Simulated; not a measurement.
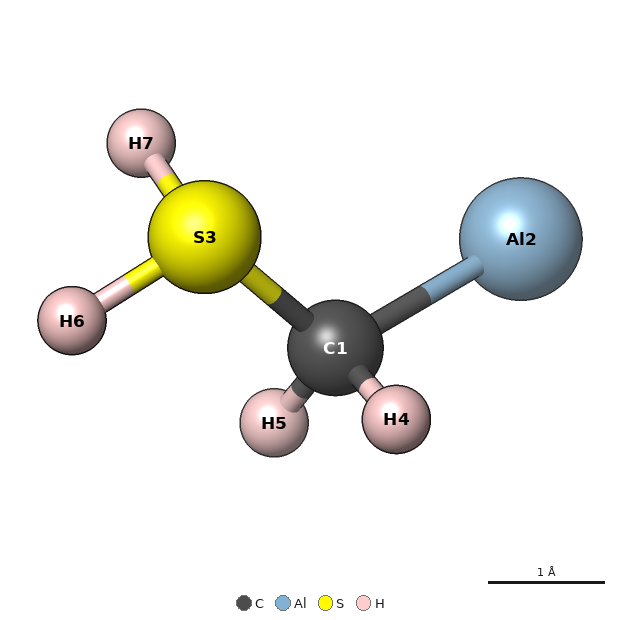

State: charge +1, singlet. The computed structure is the end point of a PBE0-D4/def2-TZVP optimisation. No frequency run is at hand to confirm it as a minimum.

What is the geometry at C1?

C1 has 4 neighbours (Al2 at 2.18, S3 at 1.75, H4 at 1.10, H5 at 1.09 Å); the arrangement is tetrahedral.

How are the neighbours of atom 3 arranged?

S3 has 3 neighbours (C1 at 1.75, H6 at 1.36, H7 at 1.35 Å); the arrangement is trigonal pyramidal.

Timing: the PBE0-D4/def2-TZVP run behind this (7 atoms in its input) took 18 s of wall time on 2 threads of Arm Neoverse V2. The host was shared with other jobs. The program was a development build.
